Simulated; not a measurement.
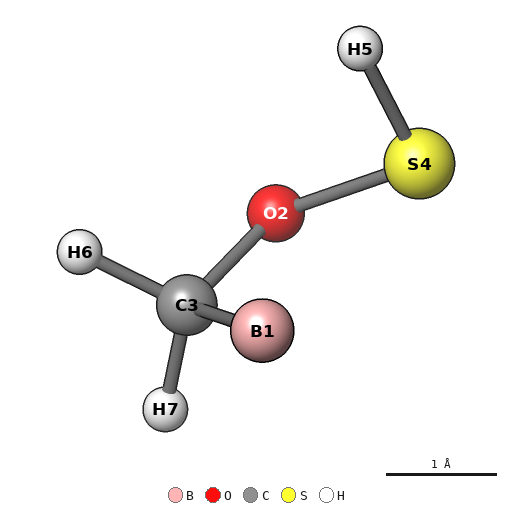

Orthographic view with a scale bar. The geometry was computed by an optimisation with PBE0-D4/def2-TZVP. No frequency run is at hand to confirm it as a minimum.

Reconstruct the coordinates (Å) as seen: x to the right, y up, z towards the viewer, origin at the mean of the atomic positions.

```xyz
7
CH3BOS
B    0.11  -0.77   1.28
O    0.24   0.30  -0.98
C   -0.57  -0.54  -0.16
S    1.54   0.75  -0.08
H    1.00   1.80   0.59
H   -1.55  -0.05   0.01
H   -0.77  -1.49  -0.67
```

The PBE0-D4/def2-TZVP run behind this (7 atoms in its input) took 30 s on 2 threads of Arm Neoverse V2. The host was shared, and the program was a development build.
